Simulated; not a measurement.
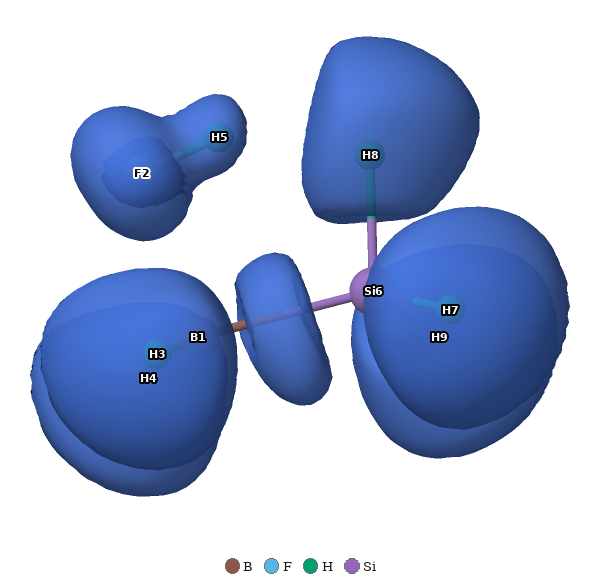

Figure. BH5Si···HF. Isosurface of the electron localisation function at 0.75 (blue), seen across its widest extent. Only the valence region is drawn (cores and ρ < 0.01 e/Å³ removed).

The product side of a reaction path; geometry: PBE0-D4/def2-TZVP.

Theory: RKS PBE0-D4/def2-TZVPP.

The calculation's input:

```
crystal:
  periodic: [false, false, false]
  atoms:
    - {symbol: B, position_ang: [0.189366, -0.271508, -1.079017]}
    - {symbol: F, position_ang: [-1.662882, -0.635188, -0.624208]}
    - {symbol: H, position_ang: [0.493355, -1.386131, -1.380418]}
    - {symbol: H, position_ang: [-0.020208, 0.516921, -1.950819]}
    - {symbol: H, position_ang: [-1.610490, -0.354532, 0.274333]}
    - {symbol: Si, position_ang: [0.647928, 0.406424, 0.771904]}
    - {symbol: H, position_ang: [1.620632, -0.394715, 1.561845]}
    - {symbol: H, position_ang: [-0.667299, 0.274717, 1.532838]}
    - {symbol: H, position_ang: [1.009596, 1.843913, 0.893542]}
basis:
  gaussian: {orbitals: def2-TZVPP}
hamiltonian: {xc: pbe0, dispersion: d4}
output: {orbitals: {seedname: orbitals}}
```

Command:

```sh
dft run in.yaml --threads 2 --pin off --events-out ev --progress --plain --max-ram 4352MiB
```

### What do the ELF domains correspond to?

The ELF exceeds this value in one region between bonded B–Si atoms (shared pairs), five regions around hydrogen nuclei and one joined region spread over several atoms (F, H), in which their bonds and any lone pairs are merged.

Values along some short contacts:
B1···F2 (1.94 Å): the ELF peaks at about 0.90 in the valence shell of F, 0.5 Å from its nucleus, and is about 0.40 at the midpoint. Si–B (2.02 Å): the ELF peaks at about 1 between the atoms: localised, covalent bonding.

Cost: the PBE0-D4/def2-TZVPP run behind this (9 atoms in its input) needed 2.7 s of wall time on 2 threads of Arm Neoverse V1. The host was shared, and the program was a development build.
